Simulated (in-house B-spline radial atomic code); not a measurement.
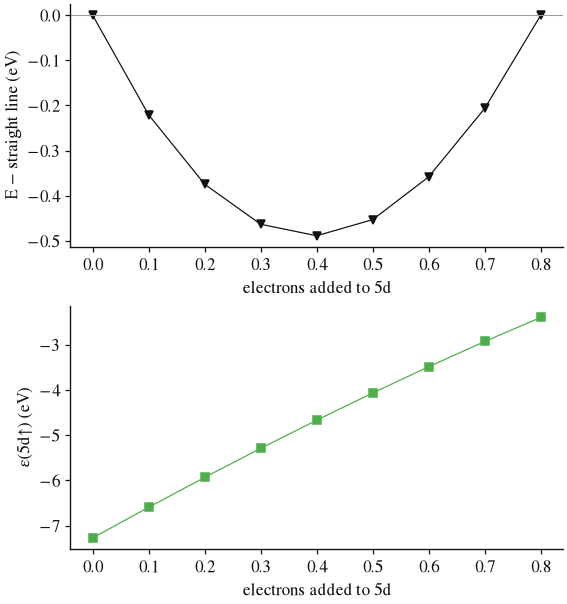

Theory: scalar-relativistic (spin-free one-electron X2C) wB97X, spin-polarised, spherical fractional occupations, Fermi nucleus, basis-set limit (computed with an in-house B-spline radial code). The occupation of the 5d shell is varied from W ([Xe] 4f14 5d4 6s2 (high spin)) to W with charge -0.8 ([Xe] 4f14 5d4.8 6s2 (5d: 4.8 up, 0 down)), with spherical fractional occupations. The plot shows the total energy less the straight line between the end points, and the eigenvalue of 5d↑.

> Is the energy convex or concave in the occupation, and by how much?

The curve is convex (below the straight line), with the largest deviation among the points computed, −0.49 eV, at 0.4. The eigenvalue, which is the slope of the energy (Janak's theorem), moves from −7.27 eV at 0 to −2.40 eV at 0.8. Convexity is the mark of the delocalisation error, which puts fractional charges too low; for p, d and f shells the spherical spreading of the fraction adds to it. One end point is itself fractional, so the deviation from the line between whole numbers would be larger. Exact exchange at spherical fractional occupations leaves self-interaction in partly filled shells, which adds to the curvature.

Cost: 9 timed runs behind this took 2.5 to 3.9 s of wall time each (median 3 s), on one thread (processor not recorded).
